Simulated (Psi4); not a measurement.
# HF/STO-3G run of HBS (hydrogen boron sulfide)

Aim: the vertical singlet–triplet gap of HBS (hydrogen boron sulfide) at HF/STO-3G, from 2 runs. 

Program for the calculation: Psi4 1.11.

## Step 1: The structure to begin with

HBS: 3 atoms, total charge 0, spin state singlet. As SMILES, `B=S`. The shape is that of a PBE0-D4/def2-TZVP optimisation.

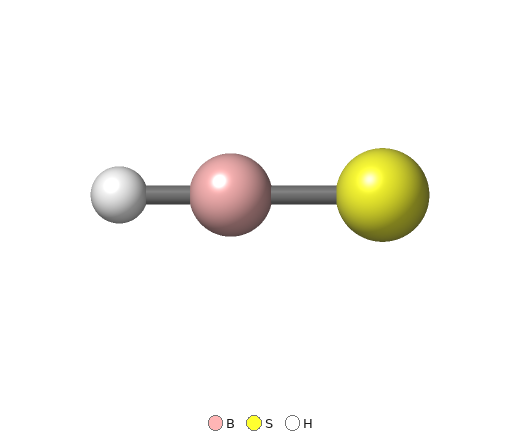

Viewed from a chosen angle; boron pink, sulfur yellow, hydrogen white.

## Step 2: Energy and gradient at HF/STO-3G

File run.py:

```python
import psi4

psi4.set_memory('2200 MB')
psi4.set_num_threads(1)
psi4.core.set_output_file('psi4.out', False)

molecule = psi4.geometry("""
B     -0.038660    -0.014560     0.134750
S      0.399170     0.147640    -1.393290
H     -0.360510    -0.133080     1.258530
symmetry c1
no_reorient
no_com
""")

psi4.set_options(dict(basis='STO-3G', puream=True, e_convergence=1e-09, d_convergence=1e-08, scf_type='pk'))

result, w = psi4.gradient('hf', return_wfn=True)
psi4.oeprop(w, 'WIBERG_LOWDIN_INDICES', 'MULLIKEN_CHARGES', 'MAYER_INDICES')
print('gradient / Eh bohr^-1')
print(result.np.round(6))
print(f'energy = {w.energy():.10f} Eh')
```

Run with:

```bash
$ python run.py
```

psi4.out:

```text
[...]
  Running in c1 symmetry.
[...]
  Nuclear repulsion =   31.801084826958359
[...]
  Multiplicity = 1
[...]
  Nalpha       = 11
  Nbeta        = 11
[...]
    Number of basis functions: 15
[...]
   @RHF iter   1:  -418.04100531340060   -1.17477e+00   2.11425e-02 DIIS/ADIIS
[...]
   @RHF iter   9:  -418.11993223742684    3.41061e-13   1.64963e-09 DIIS
[...]
    Orbital Energies [Eh]
    ---------------------
    Doubly Occupied:
       1A    -90.703841     2A     -8.612721     3A     -7.389182
       4A     -6.244145     5A     -6.241713     6A     -6.241713
       7A     -0.871083     8A     -0.572859     9A     -0.401361
      10A     -0.290589    11A     -0.290589
[...]
  @RHF Final Energy:  -418.11993223742684
   => Energetics <=
    Nuclear Repulsion Energy =             31.8010848269583590
    One-Electron Energy =                -644.1224421458533698
    Two-Electron Energy =                 194.2014250814682157
    Total Energy =                       -418.1199322374268377
[...]
 Multipole Moments:
 ------------------------------------------------------------------------------------
     Multipole            Electronic (a.u.)      Nuclear  (a.u.)        Total (a.u.)
 ------------------------------------------------------------------------------------
 L = 1.  Multiply by 2.5417464519 to convert [e a0] to [Debye]
 Dipole X            :        -11.1315490           11.0226024           -0.1089466
 Dipole Y            :         -4.1154184            4.0749298           -0.0404885
 Dipole Z            :         38.8556392          -38.4755042            0.3801349
 Magnitude           :                                                    0.3975063
[...]
  -Total Gradient:
     Atom            X                  Y                   Z
    ------   -----------------  -----------------  -----------------
       1       -0.015761327006    -0.005898029901     0.054965013819
       2        0.021041333582     0.007815094168    -0.073420460551
       3       -0.005280006570    -0.001917064265     0.018455446727
[...]
  Mulliken Charges: (a.u.)
   Center  Symbol    Alpha    Beta     Spin     Total
       1     B     2.48583  2.48583  0.00000  0.02834
       2     S     7.99839  7.99839  0.00000  0.00321
       3     H     0.51578  0.51578  0.00000 -0.03155
   Total alpha = 11.00000, Total beta = 11.00000, Total charge = -0.00000
  Mayer Bond Indices:
[...]
```

The script printed:

```text
gradient / Eh bohr^-1
[[-0.015761 -0.005898  0.054965]
 [ 0.021041  0.007815 -0.07342 ]
 [-0.00528  -0.001917  0.018455]]
energy = -418.1199322374 Eh
```

It took 5.1 s on 1 thread of Intel Xeon at 2.50GHz (Skylake/Cascade Lake), shared host; peak memory 0.18 GiB.

## Step 3: The triplet: the energy at UHF/STO-3G

File job.in:

```
memory 2200 mb

molecule molecule1 {
  0 3
  B     -0.038660    -0.014560     0.134750
  S      0.399170     0.147640    -1.393290
  H     -0.360510    -0.133080     1.258530
  symmetry c1
  no_reorient
  no_com
}

set {
  basis STO-3G
  reference uhf
  puream true
  e_convergence 1e-09
  d_convergence 1e-08
  scf_type pk
  maxiter 100
}

E, wfn = energy("scf", return_wfn=True)
oeprop(wfn, "MAYER_INDICES", "LOWDIN_CHARGES", "MULLIKEN_CHARGES", title="SCF")
```

Run with:

```bash
$ psi4 -i job.in -o job.out -n 1
```

job.out:

```text
[...]
  Running in c1 symmetry.
[...]
  Nuclear repulsion =   31.801084826958359
[...]
  Multiplicity = 3
[...]
  Nalpha       = 12
  Nbeta        = 10
[...]
    Number of basis functions: 15
[...]
   @UHF iter   1:  -417.96489526397187   -1.09866e+00   6.45867e-03 DIIS/ADIIS
[...]
   @UHF iter  12:  -417.97526920387622   -2.27374e-13   5.99725e-09 DIIS
[...]
   @S^2 Observed:                2.014157139E+00
[...]
    Orbital Energies [Eh]
    ---------------------
    Alpha Occupied:
       1A    -90.766424     2A     -8.674860     3A     -7.309229
       4A     -6.324856     5A     -6.300738     6A     -6.298130
       7A     -0.943619     8A     -0.561612     9A     -0.442832
      10A     -0.428629    11A     -0.338031    12A     -0.151406
    Alpha Virtual:
      13A      0.304892    14A      0.515775    15A      0.997576
    Beta Occupied:
       1A    -90.757379     2A     -8.661760     3A     -7.279681
[...]
  @UHF Final Energy:  -417.97526920387622
   => Energetics <=
    Nuclear Repulsion Energy =             31.8010848269583590
    One-Electron Energy =                -643.4219543673000317
    Two-Electron Energy =                 193.6456003364654350
    Total Energy =                       -417.9752692038762234
  UHF NO Occupations:
  HONO-2 :   10  A 1.9935620
  HONO-1 :   11  A 1.0000000
[...]
 Multipole Moments:
 ------------------------------------------------------------------------------------
     Multipole            Electronic (a.u.)      Nuclear  (a.u.)        Total (a.u.)
 ------------------------------------------------------------------------------------
 L = 1.  Multiply by 2.5417464519 to convert [e a0] to [Debye]
 Dipole X            :        -10.9610946           11.0226024            0.0615078
 Dipole Y            :         -4.0519724            4.0749298            0.0229574
 Dipole Z            :         38.2609631          -38.4755042           -0.2145411
 Magnitude           :                                                    0.2243617
[...]
  Mulliken Charges: (a.u.)
   Center  Symbol    Alpha    Beta     Spin     Total
       1     B     3.13912  1.96241  1.17671 -0.10153
       2     S     8.40110  7.45222  0.94888  0.14668
       3     H     0.45978  0.58537 -0.12559 -0.04515
   Total alpha = 12.00000, Total beta = 10.00000, Total charge = -0.00000
  Lowdin Charges: (a.u.)
   Center  Symbol    Alpha    Beta     Spin     Total
       1     B     3.17039  2.03705  1.13333 -0.20744
       2     S     8.35699  7.39811  0.95888  0.24490
       3     H     0.47262  0.56484 -0.09221 -0.03746
[...]
```

It took 5.1 s on 1 thread of Intel Xeon at 2.50GHz (Skylake/Cascade Lake), shared host; peak memory 0.18 GiB.

## Step 4: Summary of results

At HF/STO-3G:

| quantity | value |
| --- | --- |
| singlet: total energy | -418.11993 Eh |
| singlet: dipole moment | 1.01 D |
| singlet: HOMO energy | -7.91 eV |
| singlet: LUMO energy | 7.81 eV |
| singlet: HOMO–LUMO gap | 15.72 eV |
| singlet: largest force on an atom | 3.948 eV/Å |
| triplet: total energy | -417.97527 Eh |
| triplet: dipole moment | 0.57 D |
| triplet: HOMO energy (highest over α and β) | -4.12 eV |
| triplet: LUMO energy (lowest over α and β) | 3.64 eV |
| triplet: ⟨S²⟩ | 2.014 |
| vertical energy of the triplet above the singlet | 3.936 eV |

In words: At this shape the triplet lies 3.94 eV (91 kcal/mol) above the singlet. The largest force (singlet) is 3.95 eV/Å: the shape isn't a stationary point for this species at this level. In a minimal basis such a difference can be off by several eV, whatever the method.
